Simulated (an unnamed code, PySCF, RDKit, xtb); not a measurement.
# Solving Si2NH4Cl, step by step, part 2 of 2

Task: start from the formula Si2NH4Cl, draw up candidate structures, narrow them down in stages, and characterise the one that lies lowest at 298.15 K.

xtb, the unnamed code and PySCF; isolated molecules. The steps go on from the part before.

## Step 11: c278a at CCSD(T)/def2-SVP

input.yaml reads:

```yaml
crystal:
  periodic: [false, false, false]
  atoms:
    - symbol: Cl
      position_ang: [1.943749, -1.709839, 4.293614]
    - symbol: N
      position_ang: [0.507329, -1.505733, 1.748468]
    - symbol: Si
      position_ang: [-0.125032, -1.486564, 0.101655]
    - symbol: Si
      position_ang: [2.086373, -2.045973, 2.199471]
    - symbol: H
      position_ang: [-0.481291, -0.099086, -0.309336]
    - symbol: H
      position_ang: [0.963043, -2.016911, -0.764477]
    - symbol: H
      position_ang: [-1.336573, -2.347549, -0.007066]
    - symbol: H
      position_ang: [-0.120375, -1.168491, 2.479774]
basis:
  gaussian: {orbitals: def2-SVP}
correlation: {method: ccsd_t, frozen_orbitals: {Si: 5, Cl: 5, H: 0, "N": 1}}
```

Command:

```bash
$ dft run input.yaml --threads 1 --pin off --max-ram 2610MiB --events-out events.jsonl --progress --plain --runs-dir runs
```

The log of the run, shortened:

```text
Warning: RAYON_NUM_THREADS=1 ignored (pool sized by the plan → 1); use --threads N
Functional definition: HF
  name "HF"
[...]
841 factors; integrals over basis functions are off by at most 1.1e-3 eV
[...]
mean field -29765.06662939 eV, -1093.8460231433 hartree, gradient 1.2e-6 eV, S^2 0.000000; 0 other end points of the search recorded, 0 dependent functions left out
16 core orbitals not correlated: weight in the atoms' cores, before any rotation towards them, 1.000 or more for the frozen orbitals, at most 0.000 for the correlated occupied ones
reference -29765.06662939 eV, -1093.8460231433 hartree; 12, 12 occupied and 60, 60 virtual orbitals, 841 factors
second order -13.04529432 eV of doubles, -0.00000000 eV of singles
cycle   1  -13.91437618 eV  change   -8.7e-1 eV  update   9.9e-2
[...]
cycle   9  -14.43676580 eV  change   -1.1e-5 eV  update   2.9e-5
perturbative correction -0.40489665 eV, -0.0148796774 hartree
Total energy: -29779.90829184 eV, -1094.3914441783 hartree
```

It took 6 s on 1 thread of Intel Xeon Platinum 8259CL at 2.50GHz (Skylake/Cascade Lake), shared host.

For c946b the log finds that unrestricted Hartree-Fock orbitals lie lower, a sign to watch the closed-shell reference there.

## Step 12: Putting it together

Energies in kcal/mol from c278a; G adds the thermal terms to the CCSD(T)/def2-SVP + MP2/def2-TZVPP - MP2/def2-SVP energy. The columns left of the relaxed level are at the tight-binding geometries.

| label | SMILES | spin | GFN2-xTB | HF/STO-3G | r2SCAN-D4/def2-SVP | PBE0-D3(BJ)/pcseg-1 | HF/def2-SVP | MP2/def2-SVP | CCSD(T)/def2-SVP + MP2/def2-TZVPP - MP2/def2-SVP | G | share at equilibrium | T1 |
| --- | --- | --- | --- | --- | --- | --- | --- | --- | --- | --- | --- | --- |
| c278a | [SiH3]N[Si]Cl | singlet | 0.0 | 0.0 | 0.0 | 0.0 | 0.0 | 0.0 | 0.0 | 0.0 | 52.6 % | 0.014 |
| c283 | [SiH3]N[Si]Cl | singlet | -0.1 | 0.6 | -0.8 | -0.1 | -0.2 | -0.6 | -0.3 | 0.1 | 47.4 % | 0.014 |
| c946b | [SiH]N[SiH2]Cl | singlet | 9.0 | 21.1 | 11.8 | 10.2 | 8.3 | 9.1 | 9.3 | 9.0 | < 0.1 % | 0.014 |

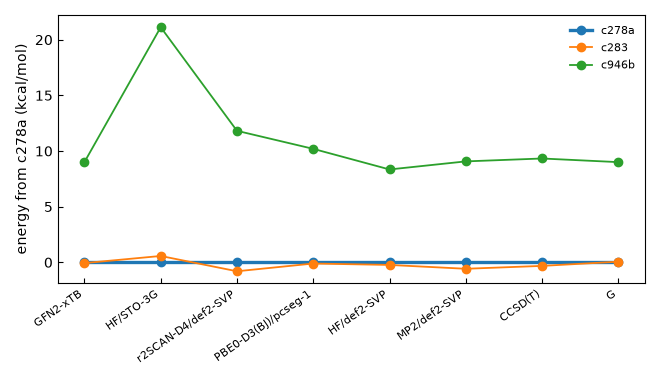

The finalists at each level, measured from c278a.

Lowest found: c278a, `[SiH3]N[Si]Cl`, a singlet of point group Cs. Bond lengths: N2–Si3 1.764 Å, Cl1–Si4 2.126 Å, N2–Si4 1.729 Å, Si3–H5 1.490 Å, Si3–H6 1.488 Å, Si3–H7 1.490 Å, N2–H8 1.021 Å. Angles: Si3–N2–Si4 125.1°, Cl1–Si4–N2 98.4°, N2–Si3–H5 110.7°, N2–Si3–H6 106.1°, N2–Si3–H7 110.7°, Si3–N2–H8 116.4°, Si4–N2–H8 118.5°, H5–Si3–H6 110.2°, H5–Si3–H7 108.9°, H6–Si3–H7 110.2°.

```xyz
8

Cl    1.9437   -1.7098    4.2936
N     0.5073   -1.5057    1.7485
Si   -0.1250   -1.4866    0.1017
Si    2.0864   -2.0460    2.1995
H    -0.4813   -0.0991   -0.3093
H     0.9630   -2.0169   -0.7645
H    -1.3366   -2.3475   -0.0071
H    -0.1204   -1.1685    2.4798
```

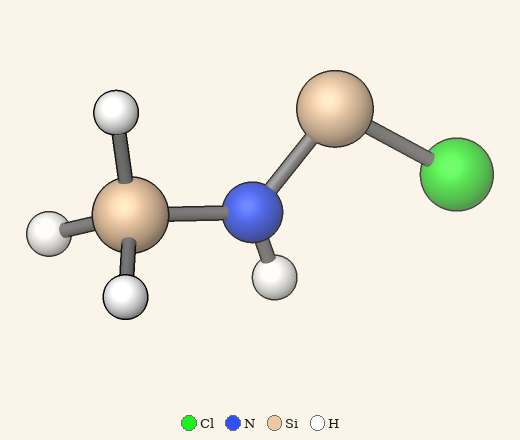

The lowest structure found, seen from a chosen angle (chlorine green, nitrogen blue, silicon light orange, hydrogen white).

## Step 13: Density, orbitals and dipole (PBE0/def2-TZVPD)

input.yaml: that of step 11 with these lines changed.

```diff
@@ -5,3 +5,3 @@
       position_ang: [1.943749, -1.709839, 4.293614]
-    - symbol: N
+    - symbol: "N"
       position_ang: [0.507329, -1.505733, 1.748468]
@@ -20,3 +20,4 @@
 basis:
-  gaussian: {orbitals: def2-SVP}
-correlation: {method: ccsd_t, frozen_orbitals: {Si: 5, Cl: 5, H: 0, "N": 1}}
+  gaussian: {orbitals: def2-TZVPD}
+hamiltonian: {xc: {name: PBE0}}
+output: {forces: true, orbitals: {seedname: orbitals}}
```

Command:

```bash
$ dft run input.yaml --threads 1 --pin off --max-ram 2610MiB --events-out events.jsonl --progress --plain --runs-dir runs
```

The log of the run, shortened:

```text
Warning: RAYON_NUM_THREADS=1 ignored (pool sized by the plan → 1); use --threads N
[... 2 set-up lines as earlier in the session ...]
[...]
1283 factors; their error is unknown
[...]
mean field -29823.92870982 eV, -1096.0091647010 hartree, gradient 2.3e-5 eV, S^2 0.000000; 0 other end points of the search recorded, 0 dependent functions left out
[...]
reference -29823.92875443 eV, -1096.0091663402 hartree; 28, 28 occupied and 177, 177 virtual orbitals, 1283 factors
[...]
Atom 3 at     2.086373    -2.045973     2.199471 Å, force    -0.438020     0.188667     0.162632 eV/Å
Atom 4 at    -0.481291    -0.099086    -0.309336 Å, force     0.017094    -0.093390     0.025417 eV/Å
Atom 5 at     0.963043    -2.016911    -0.764477 Å, force    -0.069597     0.033265     0.050341 eV/Å
Atom 6 at    -1.336573    -2.347549    -0.007066 Å, force     0.076193     0.062048     0.004471 eV/Å
Atom 7 at    -0.120375    -1.168491     2.479774 Å, force     0.208826    -0.104059    -0.183030 eV/Å
Dipole moment:    -0.309184     0.077129    -0.301238 e Å
```

Run time: 13 s. Hardware: 1 thread of Intel Xeon Platinum 8259CL at 2.50GHz (Skylake/Cascade Lake), shared host; peak memory 0.53 GiB.

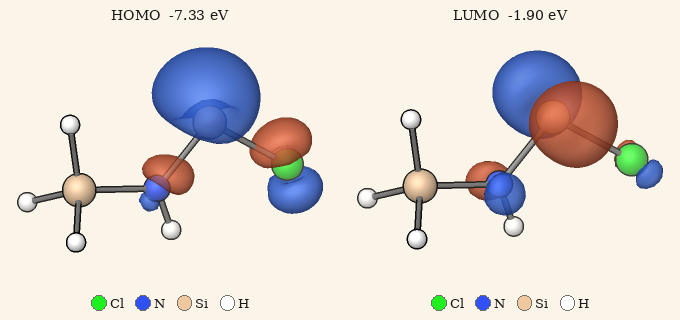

Frontier orbitals of this run, surfaces at ±0.2 Å^-3/2.

## Step 14: Frequencies after a tight-binding relaxation (GFN2-xTB)

start.xyz reads:

```xyz
8
c278a
Cl     1.943749    -1.709839     4.293614
N      0.507329    -1.505733     1.748468
Si    -0.125032    -1.486564     0.101655
Si     2.086373    -2.045973     2.199471
H     -0.481291    -0.099086    -0.309336
H      0.963043    -2.016911    -0.764477
H     -1.336573    -2.347549    -0.007066
H     -0.120375    -1.168491     2.479774
```

Command:

```bash
$ xtb start.xyz --gfn 2 --ohess tight
```

The log of the run, shortened:

```text
[...]
         ::                     SUMMARY                     ::
         :::::::::::::::::::::::::::::::::::::::::::::::::::::
         :: total energy             -13.023484384519 Eh    ::
         :: gradient norm              0.000179843306 Eh/a0 ::
         :: HOMO-LUMO gap              3.130333146685 eV    ::
         ::.................................................::
         :: SCC energy               -13.103674438444 Eh    ::
         :: -> isotropic ES            0.034748961299 Eh    ::
         :: -> anisotropic ES         -0.001627511347 Eh    ::
         :: -> anisotropic XC         -0.003077329891 Eh    ::
         :: -> dispersion             -0.006064510977 Eh    ::
         :: repulsion energy           0.080190053925 Eh    ::
         :: add. restraining           0.000000000000 Eh    ::
         :: total charge               0.000000000000 e     ::
         :::::::::::::::::::::::::::::::::::::::::::::::::::::
[...]
          | TOTAL ENERGY              -13.023484384531 Eh   |
          | TOTAL ENTHALPY            -12.974783402293 Eh   |
          | TOTAL FREE ENERGY         -13.014564628191 Eh   |
          | GRADIENT NORM               0.000179721638 Eh/α |
[...]
```

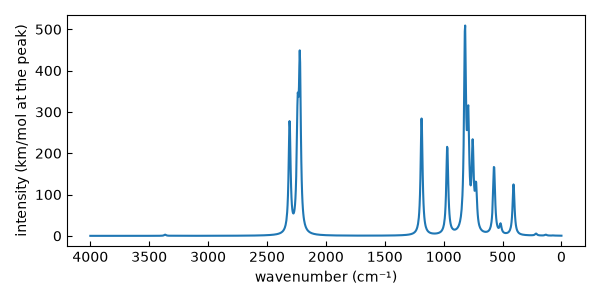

Harmonic infrared spectrum, unscaled, lines broadened by 10 cm⁻¹.

## Step 15: Electronic excitations (TD-PBE0/def2-SVPD)

An in-house driver calls PySCF's response routines at TD-PBE0/def2-SVPD; it has no typed input.

The log of the run:

```text
coarse grid: 8416 points
cycle   1  E = -1095.4294417014  dE =  5.649e-02  |g| = 4.231e-01  |ddm| = 3.311e+00
cycle   2  E = -1095.3697461098  dE =  5.970e-02  |g| = 6.497e-01  |ddm| = 1.173e+00
cycle   3  E = -1095.4728410013  dE = -1.031e-01  |g| = 8.418e-02  |ddm| = 6.799e-01
cycle   4  E = -1095.4746816091  dE = -1.841e-03  |g| = 2.774e-02  |ddm| = 1.297e-01
cycle   5  E = -1095.4748974770  dE = -2.159e-04  |g| = 5.994e-03  |ddm| = 4.118e-02
cycle   6  E = -1095.4749088332  dE = -1.136e-05  |g| = 1.093e-03  |ddm| = 1.035e-02
cycle   7  E = -1095.4749092301  dE = -3.969e-07  |g| = 1.929e-04  |ddm| = 1.989e-03
final grid: 68080 points
cycle   8  E = -1095.5936997162  dE = -5.401e-06  |g| = 4.876e-03  |ddm| = 3.136e-02
cycle   9  E = -1095.5936893065  dE =  1.041e-05  |g| = 8.334e-03  |ddm| = 1.152e-02
cycle  10  E = -1095.5937050831  dE = -1.578e-05  |g| = 4.963e-04  |ddm| = 7.486e-03
cycle  11  E = -1095.5937051580  dE = -7.489e-08  |g| = 7.480e-05  |ddm| = 7.417e-04
cycle  12  E = -1095.5937051595  dE = -1.427e-09  |g| = 3.811e-05  |ddm| = 1.735e-04
cycle  13  E = -1095.5937051599  dE = -4.657e-10  |g| = 8.063e-06  |ddm| = 6.521e-05
converged SCF energy = -1095.5937051599

Static polarisability (au): isotropic 80.797, principal 64.071 73.817 104.504

Singlet excitations
state   eV       nm        f      main configurations
  1   4.4746    277.1   0.04314   H->L 0.98
  2   5.5958    221.6   0.03969   H-1->L 0.84, H->L+1 0.13
  3   5.9288    209.1   0.00695   H-2->L 0.99
  4   6.2684    197.8   0.34639   H->L+1 0.84, H-1->L 0.13
  5   6.5687    188.7   0.01058   H-3->L 0.52, H->L+2 0.45
  6   6.7661    183.2   0.00124   H-1->L+1 0.98
  7   6.8737    180.4   0.13875   H->L+2 0.50, H-3->L 0.41
  8   7.0249    176.5   0.00054   H-4->L 0.96

Triplet excitations (Tamm-Dancoff, eV): 2.7417 4.5922 4.7731
```

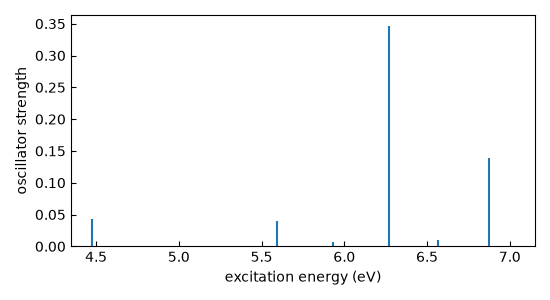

Vertical excitations as sticks.

The roots found:

| excited state | energy (eV) | strength |
| --- | --- | --- |
| 1 | 4.475 | 0.0431 |
| 2 | 5.596 | 0.0397 |
| 3 | 5.929 | 0.0069 |
| 4 | 6.268 | 0.3464 |
| 5 | 6.569 | 0.0106 |
| 6 | 6.766 | 0.0012 |
| 7 | 6.874 | 0.1388 |
| 8 | 7.025 | 0.0005 |

## Step 16: NMR shieldings (GIAO PBE0/pcSseg-1)

An in-house driver calls PySCF's response routines at GIAO PBE0/pcSseg-1; it has no typed input.

The log of the run:

```text
coarse grid: 8416 points
cycle   1  E = -1095.8331810633  dE =  8.396e-02  |g| = 4.504e-01  |ddm| = 2.586e+00
cycle   2  E = -1095.7698825183  dE =  6.330e-02  |g| = 6.913e-01  |ddm| = 9.093e-01
cycle   3  E = -1095.8802670829  dE = -1.104e-01  |g| = 8.944e-02  |ddm| = 5.570e-01
cycle   4  E = -1095.8822199159  dE = -1.953e-03  |g| = 3.144e-02  |ddm| = 1.147e-01
cycle   5  E = -1095.8824460810  dE = -2.262e-04  |g| = 5.286e-03  |ddm| = 3.504e-02
cycle   6  E = -1095.8824532168  dE = -7.136e-06  |g| = 1.439e-03  |ddm| = 8.022e-03
final grid: 68080 points
cycle   7  E = -1095.9003588394  dE = -1.152e-05  |g| = 5.110e-03  |ddm| = 9.917e-03
cycle   8  E = -1095.9003516199  dE =  7.219e-06  |g| = 7.404e-03  |ddm| = 8.184e-03
cycle   9  E = -1095.9003632907  dE = -1.167e-05  |g| = 1.037e-03  |ddm| = 5.462e-03
cycle  10  E = -1095.9003634947  dE = -2.040e-07  |g| = 2.402e-04  |ddm| = 9.859e-04
cycle  11  E = -1095.9003635106  dE = -1.585e-08  |g| = 3.190e-05  |ddm| = 2.911e-04
cycle  12  E = -1095.9003635108  dE = -2.258e-10  |g| = 8.740e-06  |ddm| = 4.207e-05
converged SCF energy = -1095.9003635108

GIAO shielding tensors (ppm)
atom      isotropic    diamagn.    paramagn.     s11        s22        s33       span
  0 Cl     597.358    1147.862    -550.505    155.363    707.817    928.893    773.529
  1 N      107.979     324.002    -216.022    -74.275    196.116    202.098    276.373
  2 Si     408.663     879.068    -470.405    365.992    403.882    456.115     90.123
  3 Si     150.462     874.514    -724.052   -168.266    285.297    334.355    502.621
  4 H       26.549      29.855      -3.307     22.998     24.860     31.788      8.790
  5 H       26.397      28.640      -2.242     23.653     25.729     29.810      6.157
  6 H       26.549      28.316      -1.767     22.998     24.860     31.788      8.791
  7 H       26.089      31.495      -5.406     21.278     24.422     32.566     11.288
```

Isotropic shieldings, averaged over atoms that the bond graph makes equivalent (absolute, not shifts):

| atoms | shielding (ppm) |
| --- | --- |
| Cl1 | 597.4 |
| N2 | 108.0 |
| Si3 | 408.7 |
| Si4 | 150.5 |
| H5, H6, H7 | 26.50 |
| H8 | 26.09 |

## Step 17: The cation at the same geometry (PBE0/def2-TZVPD)

input.yaml reads:

```yaml
crystal:
  periodic: [false, false, false]
  atoms:
    - {symbol: Cl, position_ang: [1.943749, -1.709839, 4.293614]}
    - {symbol: N, position_ang: [0.507329, -1.505733, 1.748468]}
    - {symbol: Si, position_ang: [-0.125032, -1.486564, 0.101655]}
    - {symbol: Si, position_ang: [2.086373, -2.045973, 2.199471]}
    - {symbol: H, position_ang: [-0.481291, -0.099086, -0.309336]}
    - {symbol: H, position_ang: [0.963043, -2.016911, -0.764477]}
    - {symbol: H, position_ang: [-1.336573, -2.347549, -0.007066]}
    - {symbol: H, position_ang: [-0.120375, -1.168491, 2.479774]}
basis:
  gaussian:
    orbitals: def2-TZVPD
hamiltonian:
  xc: {name: PBE0}
total_charge: 1
magnetization:
  spin_polarized: true
  initial_magnetization: 1
```

Command:

```bash
$ dft run input.yaml --threads 1 --pin off --max-ram 2610MiB --events-out events.jsonl --progress --plain --runs-dir runs
```

The log of the run, shortened:

```text
Warning: RAYON_NUM_THREADS=1 ignored (pool sized by the plan → 1); use --threads N
[... 2 set-up lines as earlier in the session ...]
[...]
1283 factors; their error is unknown
[...]
mean field -29814.57912117 eV, -1095.6655736555 hartree, gradient 1.9e-5 eV, S^2 0.758851; 2 other end points of the search recorded, 0 dependent functions left out
reference -29814.57916325 eV, -1095.6655752019 hartree; 28, 27 occupied and 177, 178 virtual orbitals, 1283 factors
Total energy: -29814.57916325 eV, -1095.6655752019 hartree
```

Run time: 27 s. Hardware: 1 thread of Intel Xeon Platinum 8259CL at 2.50GHz (Skylake/Cascade Lake), shared host; peak memory 0.64 GiB.

Difference from the parent: 9.35 eV.

## Step 18: The anion at the same geometry (PBE0/def2-TZVPD)

input.yaml: that of step 17 with these lines changed.

```diff
@@ -12,9 +12,6 @@
 basis:
-  gaussian:
-    orbitals: def2-TZVPD
-hamiltonian:
-  xc: {name: PBE0}
-total_charge: 1
-magnetization:
-  spin_polarized: true
-  initial_magnetization: 1
+  gaussian: {orbitals: def2-TZVPD}
+total_charge: -1
+magnetization: {spin_polarized: true, initial_magnetization: 1}
+hamiltonian: {xc: pbe0}
+scf: {lower_state_search: off}
```

Command:

```bash
$ dft run input.yaml --threads 1 --pin off --max-ram 2610MiB --events-out events.jsonl --progress --plain --runs-dir runs
```

The log of the run, shortened:

```text
Warning: RAYON_NUM_THREADS=1 ignored (pool sized by the plan → 1); use --threads N
[... 2 set-up lines as earlier in the session ...]
[...]
1283 factors; their error is unknown
[...]
mean field -29824.13131049 eV, -1096.0166101382 hartree, gradient 8.2e-6 eV, S^2 0.760420; 0 other end points of the search recorded, 0 dependent functions left out
reference -29824.13135310 eV, -1096.0166117041 hartree; 29, 28 occupied and 176, 177 virtual orbitals, 1283 factors
Total energy: -29824.13135310 eV, -1096.0166117041 hartree
Checks for a lower state left out: stability, starts, cluster_reference, orbital_swaps, neighbouring_geometries, increment
```

It took 13 s on 1 thread of Intel Xeon Platinum 8259CL at 2.50GHz (Skylake/Cascade Lake), shared host; peak memory 0.57 GiB.

Parent less the species with the added electron: 0.20 eV.

## Step 19: The triplet at the same geometry (PBE0/def2-TZVPD)

input.yaml: that of step 18 with these lines changed.

```diff
@@ -12,6 +12,8 @@
 basis:
-  gaussian: {orbitals: def2-TZVPD}
-total_charge: -1
-magnetization: {spin_polarized: true, initial_magnetization: 1}
-hamiltonian: {xc: pbe0}
-scf: {lower_state_search: off}
+  gaussian:
+    orbitals: def2-TZVPD
+hamiltonian:
+  xc: pbe0
+magnetization:
+  spin_polarized: true
+  initial_magnetization: 2
```

Command:

```bash
$ dft run input.yaml --threads 1 --pin off --max-ram 2610MiB --events-out events.jsonl --progress --plain --runs-dir runs
```

The log of the run, shortened:

```text
Warning: RAYON_NUM_THREADS=1 ignored (pool sized by the plan → 1); use --threads N
[... 2 set-up lines as earlier in the session ...]
[...]
1283 factors; their error is unknown
[...]
mean field -29821.17615811 eV, -1095.9080102914 hartree, gradient 1.9e-5 eV, S^2 2.003204; 0 other end points of the search recorded, 0 dependent functions left out
reference -29821.17620252 eV, -1095.9080119232 hartree; 29, 27 occupied and 176, 178 virtual orbitals, 1283 factors
Total energy: -29821.17620252 eV, -1095.9080119232 hartree
```

Run time: 17 s. Hardware: 1 thread of Intel Xeon Platinum 8259CL at 2.50GHz (Skylake/Cascade Lake), shared host; peak memory 0.64 GiB.

It lies 2.75 eV above the singlet.

## Step 20: Stability of the closed-shell solution (PBE0/def2-SVP)

input.py reads:

```python
# [SiH3]N[Si]Cl
from pyscf import gto, dft

mol = gto.M(
    atom=[
    ('Cl', (1.943749, -1.709839, 4.293614)),
    ('N', (0.507329, -1.505733, 1.748468)),
    ('Si', (-0.125032, -1.486564, 0.101655)),
    ('Si', (2.086373, -2.045973, 2.199471)),
    ('H', (-0.481291, -0.099086, -0.309336)),
    ('H', (0.963043, -2.016911, -0.764477)),
    ('H', (-1.336573, -2.347549, -0.007066)),
    ('H', (-0.120375, -1.168491, 2.479774)),
],
    basis='def2-svp',
    max_memory=1860,
    verbose=3,
)

myscf = dft.RKS(mol, xc='pbe0')
myscf = myscf.density_fit(auxbasis='def2-universal-jkfit')
myscf.max_cycle = 100
myscf.grids.level = 3
myscf.kernel()
if not myscf.converged:
    myscf = myscf.newton().run(myscf.mo_coeff, myscf.mo_occ)

energy = myscf.e_tot
print('Final energy', energy)
mo_i, mo_e, stable_i, stable_e = myscf.stability(internal=True, external=True, return_status=True)
print('stable: internal', stable_i, 'external', stable_e)
```

Command:

```bash
$ OMP_NUM_THREADS=1 python input.py
```

The log of the run:

```text
converged SCF energy = -1095.57667167586
Final energy -1095.57667167586
<class 'pyscf.df.df_jk.DFRKS'> wavefunction is stable in the internal stability analysis
<class 'pyscf.df.df_jk.DFRKS'> wavefunction is stable in the real -> complex stability analysis
<class 'pyscf.df.df_jk.DFRKS'> wavefunction is stable in the RHF/RKS -> UHF/UKS stability analysis
stable: internal True external True
```

## Step 21: Results

What follows sums up all 2 parts.

| quantity | value |
| --- | --- |
| lowest structure found | [SiH3]N[Si]Cl, singlet, Cs |
| next finalist | [SiH3]N[Si]Cl, singlet, 0.1 kcal/mol higher in G |
| share at equilibrium, among the finalists | 52.6 % |
| funnel | 51 starts, 40 minima at GFN2-xTB, 10 screening runs, 6 relaxed, 3 ranked |
| harmonic wavenumbers, lowest and highest (PBE0-D3(BJ)/pcseg-1) | 102 and 3539 cm⁻¹ |
| rotational constants, same geometry | 0.4704, 0.0436, 0.04047 cm⁻¹ |
| dipole moment (PBE0/def2-TZVPD) | 2.11 D |
| HOMO energy (PBE0/def2-TZVPD) | -7.33 eV |
| LUMO energy (PBE0/def2-TZVPD) | -1.90 eV |
| HOMO–LUMO gap (PBE0/def2-TZVPD) | 5.43 eV |
| lowest excitation (TD-PBE0/def2-SVPD) | 4.47 eV (f = 0.043) |
| strongest of the states computed, same level | 6.27 eV (f = 0.346) |
| lowest triplet excitation, same level, Tamm-Dancoff | 2.74 eV |
| vertical ionisation energy | 9.35 eV |
| vertical electron affinity | 0.20 eV |
| vertical triplet less singlet | +2.75 eV |

In words: The search ends on `[SiH3]N[Si]Cl`. The next finalist is drawn with the same bonds. At 0.1 kcal/mol the two aren't resolved. The thermal terms turn the order: in electronic energy alone `[SiH3]N[Si]Cl` is lowest. HF/STO-3G, r2SCAN-D4/def2-SVP, PBE0-D3(BJ)/pcseg-1, HF/def2-SVP and MP2/def2-SVP already put its bonding pattern lowest among the structures in one piece; GFN2-xTB favours the singlet [SiH2]=N[SiH2]Cl (c914b, not a finalist). One minimum inside the window was never screened. The search is not exhaustive (a finite list of starts, one conformer a finalist), so a lower isomer can't be ruled out. Patterns outside the rules of the enumeration were met only by chance. The lowest isomer need not be the one that is made and kept in a bottle, which depends on barriers.
